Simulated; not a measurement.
```xyz
7

B    -1.0961    0.6213    0.2248
O    -0.3473    1.4706    0.7028
Sn   -1.1596   -1.5976   -0.6046
Zn    1.3750    0.1483    0.3650
H     2.7919    0.7488    0.4826
H    -0.4064   -0.8424   -2.0496
H     0.6120   -1.3931    0.2410
```

Geometry: B3LYP-D3(BJ)/def2-SVP; core potentials replace the inner electrons of Sn.

Method: isolated molecule in a Gaussian basis; Kohn-Sham density functional theory, functional PBE0.

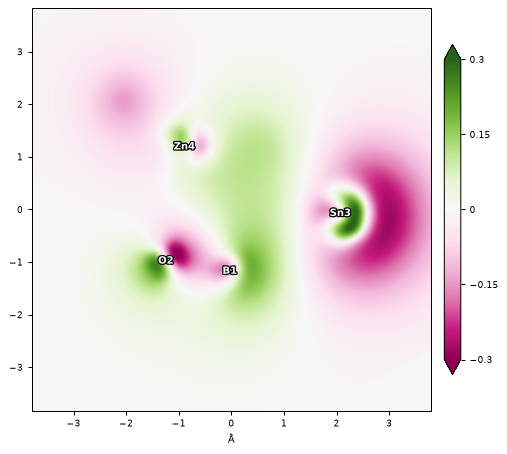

BH₃OSnZn. The HOMO on the plane of atoms B1, O2 and Zn4 (values in Å⁻³ᐟ²; the overall sign is arbitrary).

Question: Describe this orbital and give its energy.

Answer: By Hirshfeld shares it lies mainly on Sn3 (about 65 %), H6 (about 15 %) and B1 (about 5 %). Its energy is −7.18 eV.

Timing: the run behind this (7 atoms in its input) took 11 s of wall time on 2 threads of Arm Neoverse V1. The host was shared, so the time is rough. The program was a development build.
